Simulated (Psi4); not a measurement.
Run report: BCl3 (charge +1), energy and gradient calculation

The run: energy and gradient calculation of BCl3, charge +1, multiplicity 2. Method and program: M06-L/def2-SVPD, UKS (Psi4 1.11).

The geometry is that of the parent species in another charge or spin state. The geometry comes from this level: GFN2-xTB.

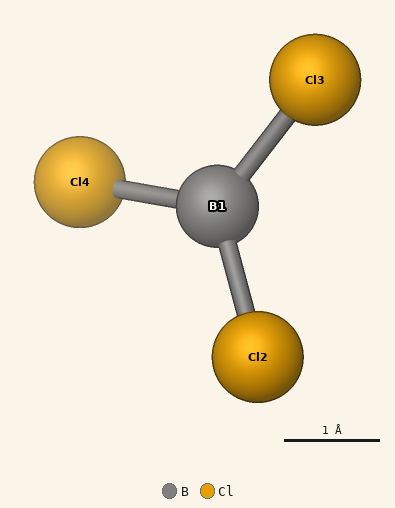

Figure 1. The structure as given in the input (ball-and-stick view, seen at a tilt; atoms are numbered from 1 in the order of the input). Bond lengths as drawn: B–Cl 1.72 Å.

**Key numbers**

| quantity | value |
| --- | --- |
| outcome | converged |
| total energy | −1404.739195 hartree |
| basis functions | 101 |
| largest force | 0.200 eV/Å |
| ⟨S²⟩ | 0.752 |
| hardware | 1 thread of Intel Xeon (Granite Rapids), 64 GiB of memory available, shared host |
| wall time | 26 s |
| peak memory | 0.75 GiB |

**Input (input.dat)**
```
memory 1600 MB

molecule {
  1 2
  B
  Cl 1 r2
  Cl 1 r3 2 a3
  Cl 1 r4 2 a4 3 d4

  r2 = 1.721874
  r3 = 1.722801
  a3 = 120.02893
  r4 = 1.723984
  a4 = 119.996
  d4 = 179.38103
  units angstrom
  symmetry c1
  no_reorient
  no_com
}

set {
  reference uks
  puream true
  e_convergence 1e-09
  d_convergence 1e-08
  scf_type pk
  dft_radial_points 99
  dft_spherical_points 590
  maxiter 200
}

e, wfn = gradient("m06-l/def2-SVPD", return_wfn=True)
oeprop(wfn, "QUADRUPOLE", "WIBERG_LOWDIN_INDICES", "MAYER_INDICES")
```

Launched with:
```bash
psi4 -i input.dat -o output.dat -n 1
```

**What the program printed**
```
Psi4 1.11 release

gradient() will perform analytic gradient computation.

   => Loading Basis Set <=

    Name: DEF2-SVPD
    Role: ORBITAL
    Keyword: BASIS

         ---------------------------------------------------------
                                   SCF
                              UKS Reference
                        1 Threads,   1525 MiB Core
         ---------------------------------------------------------

  ==> Geometry <==

    Molecular point group: c1
    Full point group: C1

    Geometry (in Angstrom), charge = 1, multiplicity = 2:

       Center              X                  Y                   Z               Mass
    ------------   -----------------  -----------------  -----------------  -----------------
         B           -0.004865846401     0.000432205916     0.000653878413    11.009305360000
         CL          -0.004865846401     0.000432205916     1.722527878413    34.968852682000
         CL          -0.004865846401     1.491986505837    -0.861499852652    34.968852682000
         CL           0.011263615778    -1.492554783901    -0.861233887451    34.968852682000

  Running in c1 symmetry.

  Rotational constants: A =      0.10831  B =      0.10823  C =      0.05414 [cm^-1]
  Rotational constants: A =   3247.12236  B =   3244.67237  C =   1622.95145 [MHz]
  Nuclear repulsion =  232.068637666342653

  Charge       = 1
  Multiplicity = 2
  Electrons    = 55
  Nalpha       = 28
  Nbeta        = 27

  ==> Algorithm <==

  SCF Algorithm Type is PK.
  DIIS enabled.
  MOM disabled.
  Fractional occupation disabled.
  Guess Type is SAD.
  Energy threshold   = 1.00e-09
  Density threshold  = 1.00e-08
  Integral threshold = 1.00e-12

  ==> Primary Basis <==

  Basis Set: DEF2-SVPD
    Blend: DEF2-SVPD
    Number of shells: 41
    Number of basis functions: 101
    Number of Cartesian functions: 109
    Spherical Harmonics?: true
    Max angular momentum: 2

  ==> DFT Potential <==

   => LibXC <=

    Version 7.1.2

   => Composite Functional: M06-L <=

    M06-L Meta-GGA XC Functional

    Deriv               =              1
    GGA                 =           TRUE
    Meta                =           TRUE

    Exchange Hybrid     =          FALSE
    MP2 Hybrid          =          FALSE

   => Exchange Functionals <=

    1.0000   XC_MGGA_X_M06_L

   => Correlation Functionals <=

    1.0000   XC_MGGA_C_M06_L

   => LibXC Density Thresholds  <==

    XC_MGGA_C_M06_L:  1.00E-12
    XC_MGGA_X_M06_L:  1.00E-15

   => Molecular Quadrature <=

    Radial Scheme          =       TREUTLER
    Pruning Scheme         =           NONE
    Nuclear Scheme         =       TREUTLER

    Blocking Scheme        =         OCTREE
    BS radius alpha        =              1
    Pruning alpha          =              1
    Radial Points          =             99
    Spherical Points       =            590
    Total Points           =         223694
    Total Blocks           =           1765
    Max Points             =            256
    Max Functions          =             95
    Weights Tolerance      =       1.00E-15

  ==> Integral Setup <==

  Using in-core PK algorithm.
   Calculation information:
      Number of atoms:                   4
      Number of AO shells:              41
      Number of primitives:             77
      Number of atomic orbitals:       109
      Number of basis functions:       101

      Integral cutoff                 1.00e-12
      Number of threads:                 1

  Performing in-core PK
  Using 26537952 doubles for integral storage.
  We computed 342720 shell quartets total.
  Whereas there are 371091 unique shell quartets.

  ==> DiskJK: Disk-Based J/K Matrices <==

    J tasked:                  Yes
    K tasked:                   No
    wK tasked:                  No
    Memory [MiB]:              793
    Schwarz Cutoff:          1E-12

  Cached 25.0% of DFT collocation blocks in 0.330 [GiB].

  Minimum eigenvalue in the overlap matrix is 5.6880443027E-04.
  Reciprocal condition number of the overlap matrix is 8.1214527001E-05.
    Using symmetric orthogonalization.

  ==> Pre-Iterations <==

  SCF Guess: Superposition of Atomic Densities via on-the-fly atomic UHF (no occupation information).

   -------------------------
    Irrep   Nso     Nmo
   -------------------------
     A        101     101
   -------------------------
    Total     101     101
   -------------------------

  ==> Iterations <==

                        Total Energy        Delta E     RMS |[F,P]|

   @UKS iter SAD: -1405.22974940197287   -1.40523e+03   0.00000e+00
   @UKS iter   1: -1404.70861216674916    5.21137e-01   2.43777e-03 DIIS/ADIIS
   @UKS iter   2: -1404.67811643224354    3.04957e-02   3.14452e-03 DIIS/ADIIS
   @UKS iter   3: -1404.73678781902390   -5.86714e-02   6.72147e-04 DIIS/ADIIS
   @UKS iter   4: -1404.73902973016720   -2.24191e-03   1.44195e-04 DIIS/ADIIS
   @UKS iter   5: -1404.73834311390510    6.86616e-04   3.10957e-04 DIIS/ADIIS
   @UKS iter   6: -1404.73919223446865   -8.49121e-04   1.86452e-05 DIIS
   @UKS iter   7: -1404.73918021177064    1.20227e-05   4.12073e-05 DIIS
   @UKS iter   8: -1404.73919502785611   -1.48161e-05   5.58440e-06 DIIS
   @UKS iter   9: -1404.73919533980074   -3.11945e-07   6.17338e-07 DIIS
   @UKS iter  10: -1404.73919534527272   -5.47197e-09   2.34290e-07 DIIS
   @UKS iter  11: -1404.73919534562742   -3.54703e-10   7.00360e-08 DIIS
   @UKS iter  12: -1404.73919534566426   -3.68345e-11   8.74334e-09 DIIS
  Energy and wave function converged.

  ==> Post-Iterations <==

   Electrons on quadrature grid:
      Nalpha   =   27.9999998747 ; deviation = -1.253e-07
      Nbeta    =   26.9999998662 ; deviation = -1.338e-07
      Ntotal   =   54.9999997409 ; deviation = -2.591e-07

   @Spin Contamination Metric:   2.113470338E-03
   @S^2 Expected:                7.500000000E-01
   @S^2 Observed:                7.521134703E-01
   @S   Expected:                5.000000000E-01
   @S   Observed:                5.000000000E-01

    Orbital Energies [Eh]
    ---------------------

    Alpha Occupied:

       1A   -101.445110     2A   -101.445040     3A   -101.444953
       4A     -9.708461     5A     -9.708420     6A     -9.708389
       7A     -7.417824     8A     -7.417786     9A     -7.417756
      10A     -7.417694    11A     -7.417620    12A     -7.417567
      13A     -7.411045    14A     -7.411015    15A     -7.410991
      16A     -7.034070    17A     -1.118023    18A     -1.071034
      19A     -1.070934    20A     -0.743179    21A     -0.680401
      22A     -0.680381    23A     -0.627385    24A     -0.583934
      25A     -0.583856    26A     -0.567350    27A     -0.567312
      28A     -0.554972

    Alpha Virtual:

      29A     -0.314422    30A     -0.200586    31A     -0.155787
      32A     -0.152031    33A     -0.151642    34A     -0.104883
      35A     -0.104879    36A     -0.099652    37A     -0.081424
      38A     -0.062499    39A     -0.062491    40A     -0.049456
      41A     -0.049429    42A     -0.041726    43A     -0.041685
      44A     -0.027765    45A     -0.027662    46A     -0.026248
      47A     -0.018984    48A      0.028664    49A      0.028672
      50A      0.040242    51A      0.074250    52A      0.096297
      53A      0.096310    54A      0.113700    55A      0.113759
      56A      0.145729    57A      0.147355    58A      0.179529
      59A      0.179847    60A      0.179866    61A      0.185739
      62A      0.185771    63A      0.187344    64A      0.211666
      65A      0.242249    66A      0.242374    67A      0.353683
      68A      0.353736    69A      0.429681    70A      0.619954
      71A      0.620147    72A      0.640813    73A      0.652258
      74A      0.652726    75A      0.661833    76A      0.661975
      77A      0.673450    78A      0.699294    79A      0.699413
      80A      0.708644    81A      0.712847    82A      0.735030
      83A      0.756873    84A      0.757026    85A      0.767630
      86A      0.871454    87A      0.871497    88A      0.964481
      89A      0.976943    90A      0.984272    91A      0.984676
      92A      1.063176    93A      1.063329    94A      1.099874
      95A      1.113261    96A      1.113924    97A      1.342197
      98A      1.342452    99A      1.490102   100A      1.490239
     101A      1.512532

    Beta Occupied:

       1A   -101.442308     2A   -101.442248     3A   -101.442165
       4A     -9.706784     5A     -9.706748     6A     -9.706721
       7A     -7.415863     8A     -7.415832     9A     -7.415805
      10A     -7.411140    11A     -7.411089    12A     -7.411053
      13A     -7.409086    14A     -7.409063    15A     -7.409043
      16A     -7.034996    17A     -1.104495    18A     -1.054494
      19A     -1.054312    20A     -0.735997    21A     -0.670737
      22A     -0.670700    23A     -0.620994    24A     -0.562016
      25A     -0.561992    26A     -0.556777    27A     -0.556704

    Beta Virtual:

      28A     -0.526876    29A     -0.314360    30A     -0.194601
      31A     -0.153739    32A     -0.146853    33A     -0.146477
      34A     -0.101516    35A     -0.101509    36A     -0.098577
      37A     -0.079019    38A     -0.060889    39A     -0.060879
      40A     -0.047102    41A     -0.047064    42A     -0.037998
      43A     -0.037937    44A     -0.025641    45A     -0.025598
      46A     -0.025511    47A     -0.014440    48A      0.036560
      49A      0.036594    50A      0.039887    51A      0.083095
      52A      0.099988    53A      0.100001    54A      0.116340
      55A      0.116356    56A      0.147092    57A      0.147268
      58A      0.185137    59A      0.185146    60A      0.187593
      61A      0.189382    62A      0.189409    63A      0.190177
      64A      0.214171    65A      0.247376    66A      0.247505
      67A      0.355346    68A      0.355383    69A      0.428350
      70A      0.624569    71A      0.624767    72A      0.657186
      73A      0.657686    74A      0.657865    75A      0.678626
      76A      0.678696    77A      0.690612    78A      0.715679
      79A      0.715748    80A      0.716540    81A      0.729389
      82A      0.739517    83A      0.774425    84A      0.774500
      85A      0.785606    86A      0.882793    87A      0.882853
      88A      0.971633    89A      0.989611    90A      0.990022
      91A      1.003718    92A      1.090107    93A      1.090226
      94A      1.103267    95A      1.114849    96A      1.115495
      97A      1.352568    98A      1.352798    99A      1.495598
     100A      1.495744   101A      1.520464

    Final Occupation by Irrep:
              A
    DOCC [    27 ]
    SOCC [     1 ]
    NA   [    28 ]
    NB   [    27 ]

  @UKS Final Energy: -1404.73919534566426

   => Energetics <=

    Nuclear Repulsion Energy =            232.0686376663426529
    One-Electron Energy =               -2386.5039856912544565
    Two-Electron Energy =                 838.2013657021644804
    DFT Exchange-Correlation Energy =     -88.5052130229166352
    Empirical Dispersion Energy =           0.0000000000000000
    VV10 Nonlocal Energy =                  0.0000000000000000
    Total Energy =                      -1404.7391953456642568

  UHF NO Occupations:
  HONO-2 :   26  A 1.9997818
  HONO-1 :   27  A 1.9997350
  HONO-0 :   28  A 1.0000000
  LUNO+0 :   29  A 0.0002650
  LUNO+1 :   30  A 0.0002182
  LUNO+2 :   31  A 0.0002163
  LUNO+3 :   32  A 0.0000822

Computation Completed

Properties will be evaluated at   0.000000,   0.000000,   0.000000 [a0]

Properties computed using the SCF density matrix

 Multipole Moments:

 ------------------------------------------------------------------------------------
     Multipole            Electronic (a.u.)      Nuclear  (a.u.)        Total (a.u.)
 ------------------------------------------------------------------------------------

 L = 1.  Multiply by 2.5417464519 to convert [e a0] to [Debye]
 Dipole X            :         -0.0059679            0.0032380           -0.0027299
 Dipole Y            :          0.0003100           -0.0002876            0.0000224
 Dipole Z            :          0.0007117           -0.0004351            0.0002765
 Magnitude           :                                                    0.0027440

 ------------------------------------------------------------------------------------

	total time  =         20 seconds =       0.33 minutes

         ------------------------------------------------------------
                                   SCF GRAD
         ------------------------------------------------------------

  ==> Geometry <==

    Molecular point group: c1
    Full point group: C1

    Geometry (in Angstrom), charge = 1, multiplicity = 2:

       Center              X                  Y                   Z               Mass
    ------------   -----------------  -----------------  -----------------  -----------------
         B           -0.004865846401     0.000432205916     0.000653878413    11.009305360000
         CL          -0.004865846401     0.000432205916     1.722527878413    34.968852682000
         CL          -0.004865846401     1.491986505837    -0.861499852652    34.968852682000
         CL           0.011263615778    -1.492554783901    -0.861233887451    34.968852682000

  Nuclear repulsion =  232.068637666342653

  ==> Basis Set <==

  Basis Set: DEF2-SVPD
    Blend: DEF2-SVPD
    Number of shells: 41
    Number of basis functions: 101
    Number of Cartesian functions: 109
    Spherical Harmonics?: true
    Max angular momentum: 2

  ==> DirectJKGrad: Integral-Direct SCF Gradients <==

    Gradient:                    1
    J tasked:                  Yes
    K tasked:                   No
    wK tasked:                  No
    Integrals threads:           1
    Schwarz Cutoff:          1E-12

  ==> DFT Potential <==

   => LibXC <=

    Version 7.1.2

   => Composite Functional: M06-L <=

    M06-L Meta-GGA XC Functional

    Deriv               =              1
    GGA                 =           TRUE
    Meta                =           TRUE

    Exchange Hybrid     =          FALSE
    MP2 Hybrid          =          FALSE

   => Exchange Functionals <=

    1.0000   XC_MGGA_X_M06_L

   => Correlation Functionals <=

    1.0000   XC_MGGA_C_M06_L

   => LibXC Density Thresholds  <==

    XC_MGGA_C_M06_L:  1.00E-12
    XC_MGGA_X_M06_L:  1.00E-15

   => Molecular Quadrature <=

    Radial Scheme          =       TREUTLER
    Pruning Scheme         =           NONE
    Nuclear Scheme         =       TREUTLER

    Blocking Scheme        =         OCTREE
    BS radius alpha        =              1
    Pruning alpha          =              1
    Radial Points          =             99
    Spherical Points       =            590
    Total Points           =         223694
    Total Blocks           =           1765
    Max Points             =            256
    Max Functions          =             95
    Weights Tolerance      =       1.00E-15

  -Total Gradient:
     Atom            X                  Y                   Z
    ------   -----------------  -----------------  -----------------
       1       -0.000587637998     0.000331159279     0.000512311497
       2        0.000205195422     0.000039038399    -0.003875727008
       3        0.000202594408    -0.003019158252     0.001814699638
       4        0.000179551654     0.002642743195     0.001585927927

	total time  =          5 seconds =       0.08 minutes

Properties will be evaluated at   0.000000,   0.000000,   0.000000 [a0]
OEProp: No title given, name of density matrix used for the following properties is 'SCF alpha density'

 Multipole Moments:

 ------------------------------------------------------------------------------------
     Multipole            Electronic (a.u.)      Nuclear  (a.u.)        Total (a.u.)
 ------------------------------------------------------------------------------------

 L = 1.  Multiply by 2.5417464519 to convert [e a0] to [Debye]
 Dipole X            :         -0.0059679            0.0032380           -0.0027299
 Dipole Y            :          0.0003100           -0.0002876            0.0000224
 Dipole Z            :          0.0007117           -0.0004351            0.0002765
 Magnitude           :                                                    0.0027440

 L = 2.  Multiply by 1.3450342976 to convert [e a0^2] to [Debye ang]
 Quadrupole XX       :        -29.0351581            0.0109994          -29.0241587
 Quadrupole XY       :          1.4272152           -1.4614906           -0.0342754
 Quadrupole XZ       :          0.8235341           -0.8433068           -0.0197727
 Quadrupole YY       :       -293.0639050          270.3783308          -22.6855742
 Quadrupole YZ       :         -0.0501678            0.0508232            0.0006554
 Quadrupole ZZ       :       -292.9004242          270.2122616          -22.6881625
 Traceless XX        :        175.9646710         -180.1895312           -4.2248602
 Traceless YY        :        -88.0640759           90.1778002            2.1137243
 Traceless ZZ        :        -87.9005951           90.0117310            2.1111359

 ------------------------------------------------------------------------------------

  Mayer Bond Indices:

  Total Bond Index:
  Irrep: 1 Size: 4 x 4

                 1                   2                   3                   4

    1     0.00000000000000     0.69721119823873     0.69551220489777     0.69294261238054
    2     0.69721119823873     0.00000000000000     0.38021127266554     0.38107924842033
    3     0.69551220489777     0.38021127266554     0.00000000000000     0.38159075838052
    4     0.69294261238054     0.38107924842033     0.38159075838052     0.00000000000000

  Alpha Contribution:
  Irrep: 1 Size: 4 x 4

                 1                   2                   3                   4

    1     0.00000000000000     0.30717531749881     0.30617859570480     0.30466324837730
    2     0.30717531749881     0.00000000000000     0.08395505996358     0.08388765480288
    3     0.30617859570480     0.08395505996358     0.00000000000000     0.08377557662501
    4     0.30466324837730     0.08388765480288     0.08377557662501     0.00000000000000

  Beta Contribution:
  Irrep: 1 Size: 4 x 4

                 1                   2                   3                   4

    1     0.00000000000000     0.39003588073992     0.38933360919297     0.38827936400324
    2     0.39003588073992     0.00000000000000     0.29625621270196     0.29719159361745
    3     0.38933360919297     0.29625621270196     0.00000000000000     0.29781518175551
    4     0.38827936400324     0.29719159361745     0.29781518175551     0.00000000000000

  Atomic Valences:

 #  #
 Irrep: 1
      1:    2.085666015517043
      2:    1.458501719324601
      3:    1.457314235943829
      4:    1.455612619181386

  Wiberg Bond Indices using Orthogonal Lowdin Orbitals:

  Total Bond Index:
  Irrep: 1 Size: 4 x 4

                 1                   2                   3                   4

    1     0.00000000000000     1.96652831546754     1.96469691096537     1.96225007117112
    2     1.96652831546754     0.00000000000000     0.50670861469912     0.50718214575386
    3     1.96469691096537     0.50670861469912     0.00000000000000     0.50752275552518
    4     1.96225007117112     0.50718214575386     0.50752275552518     0.00000000000000

  Alpha Contribution:
  Irrep: 1 Size: 4 x 4

                 1                   2                   3                   4

    1     0.00000000000000     0.97189990597279     0.97098284186182     0.96975921586128
    2     0.97189990597279     0.00000000000000     0.18444162865394     0.18428905446625
    3     0.97098284186182     0.18444162865394     0.00000000000000     0.18418574576430
    4     0.96975921586128     0.18428905446625     0.18418574576430     0.00000000000000

  Beta Contribution:
  Irrep: 1 Size: 4 x 4

                 1                   2                   3                   4

    1     0.00000000000000     0.99462840949475     0.99371406910355     0.99249085530984
    2     0.99462840949475     0.00000000000000     0.32226698604518     0.32289309128760
    3     0.99371406910355     0.32226698604518     0.00000000000000     0.32333700976089
    4     0.99249085530984     0.32289309128760     0.32333700976089     0.00000000000000

  Atomic Valences:

 #  #
 Irrep: 1
      1:    5.893475297604035
      2:    2.980419075920521
      3:    2.978928281189680
      4:    2.976954972450166

    Psi4 run time: 0:00:25.18
```
